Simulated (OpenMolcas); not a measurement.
## Predicting a hybrid from its neighbours: CHF3 (trifluoromethane)

CHF3: 5 atoms, total charge 0, spin state singlet. SMILES: `FC(F)F`. The coordinates come from a PBE0-D4/def2-TZVP relaxation.

The HOMO–LUMO gap y, in eV, basis def2-SVPD; a is the functional's share of exact exchange. Programs: OpenMolcas 26.06.

| functional | program | a | y (eV) |
| --- | --- | --- | --- |
| BLYP | OpenMolcas | 0 | 9.66 |
| r2SCAN | OpenMolcas | 0 | 11.12 |
| B3LYP | OpenMolcas | 0.2 | ? |
| PBE0 | OpenMolcas | 0.25 | 12.34 |
| BHLYP | OpenMolcas | 0.5 | 14.60 |

Fit y = c + s·a to the known rows and predict B3LYP.


1. Means of the 4 rows: a = 0.1875, y = 11.930.
2. Σ(Δa)² = 0.17188, Σ(Δa·Δy) = 1.4375, so the slope is 1.4375/0.17188 = 8.3634.
3. Intercept: 11.930 − (8.3634) × 0.1875 = 10.362. The largest residual of the fit is 0.76.
4. B3LYP: 10.362 + (8.3634) × 0.2 = 12.03 eV.

The run gave 11.75 eV, so the prediction is off by +0.28 eV, within the scatter of the fit. Exact exchange lowers occupied levels and raises empty ones. The rows mix families of semi-local functionals, which the line can't see.

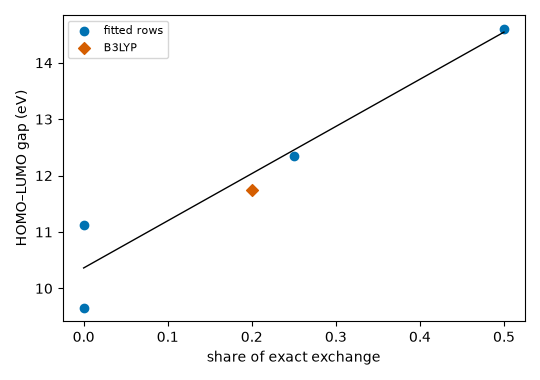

The fitted line, with the withheld row.

Run times: 5 timed runs behind this (inputs of 5 atoms) needed 26 to 37 s of wall time each (median 28 s), on one thread of Arm Neoverse V1. Launch command of the longest: `pymolcas mol.inp > mol.log`. The hosts were shared with other jobs, which can slow a run.
